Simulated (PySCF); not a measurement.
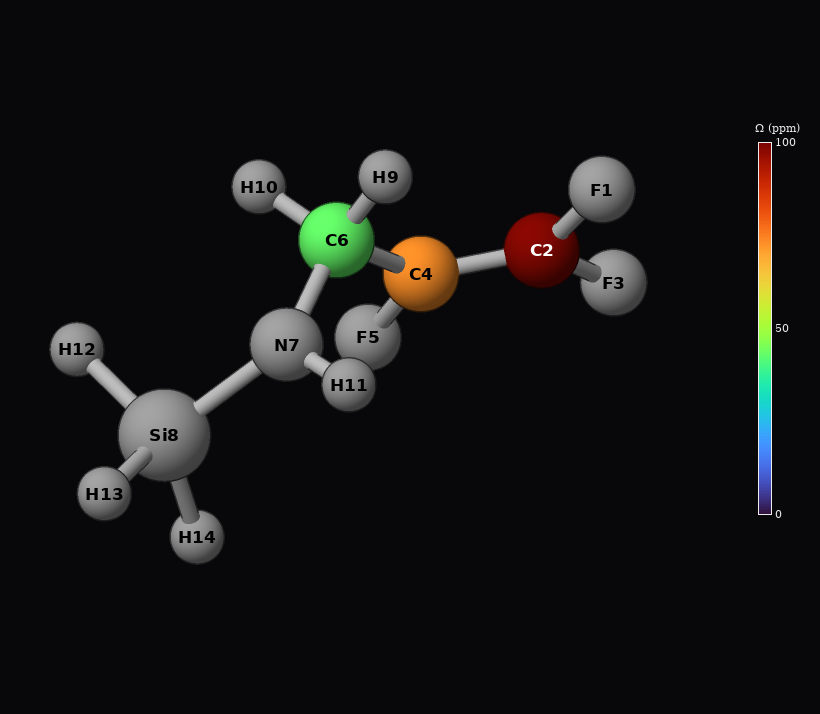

The C atoms are coloured by the span of their shielding tensor. The computed structure is the end point of a PBE0-D3(BJ)/def2-SVP optimisation. No frequency run is at hand to confirm it as a minimum. Properties computed with GIAO PBE0/pcSseg-1 NMR shielding, non-relativistic, gas phase (PySCF 2.14.0). Principal shieldings σ11 ≤ σ22 ≤ σ33, span Ω = σ33 − σ11, skew κ = 3(σiso − σ22)/Ω.

Which C atom has the most anisotropic shielding?

C2, with a span of 98 ppm.

Give the shielding tensors of the C atoms.

```json
{"atom": "C2", "σ11": "−38.4", "σ22": "48.2", "σ33": "60.0", "σiso": "23.3", "Ω": "98.4", "κ": "−0.76"}
{"atom": "C4", "σ11": "11.8", "σ22": "48.9", "σ33": "84.8", "σiso": "48.5", "Ω": "73.0", "κ": "−0.02"}
{"atom": "C6", "σ11": "119.2", "σ22": "138.7", "σ33": "162.4", "σiso": "140.1", "Ω": "43.2", "κ": "0.10"}
```

Shieldings and span in ppm.

The PBE0/pcSseg-1 NMR shielding run behind this (14 atoms in its input) took 41 s of wall time on one thread of Arm Neoverse N1, with a peak memory of 0.8 GiB. The host was shared with other jobs, which can slow a run.
